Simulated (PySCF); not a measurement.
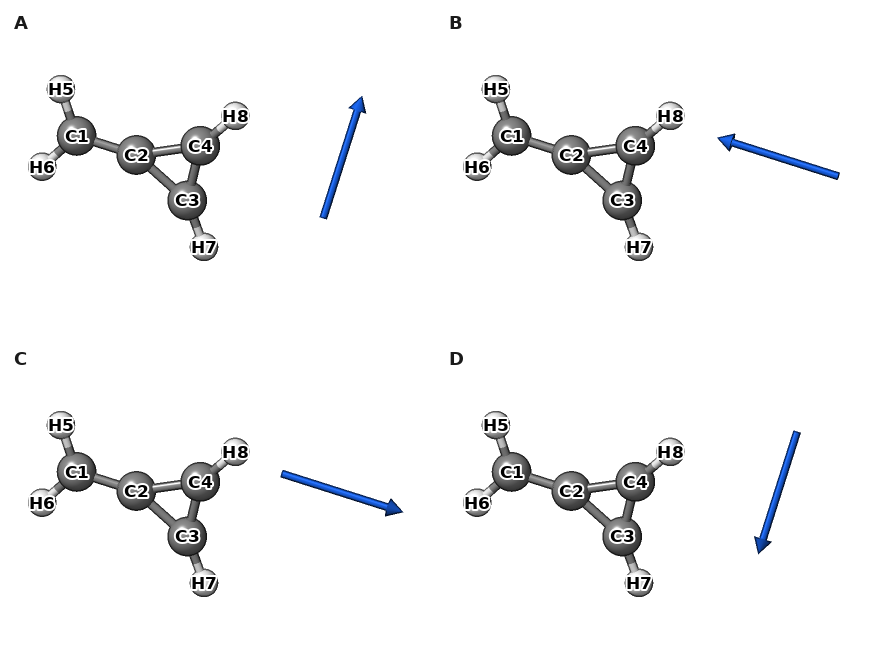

The same molecule four times, each with an arrow. The computed structure is the end point of a PBE0-D3(BJ)/def2-SVP optimisation. No frequency run is at hand to confirm it as a minimum. Level of theory: B3LYP/def2-SVPD, gas phase (PySCF 2.14.0).

Question: Which arrow points along the dipole moment, from the negative to the positive end?

Answer: C. The dipole moment is 2.11 D; it points from the side of H5, H6 to the side of H7, H8 (the outermost atoms at the two ends).

Cost: the TDDFT B3LYP/def2-SVPD run behind this (8 atoms in its input) needed 15 s (wall time) on one thread of Arm Neoverse N1, with a peak memory of 0.49 GiB. The host was shared with other jobs, which can slow a run.
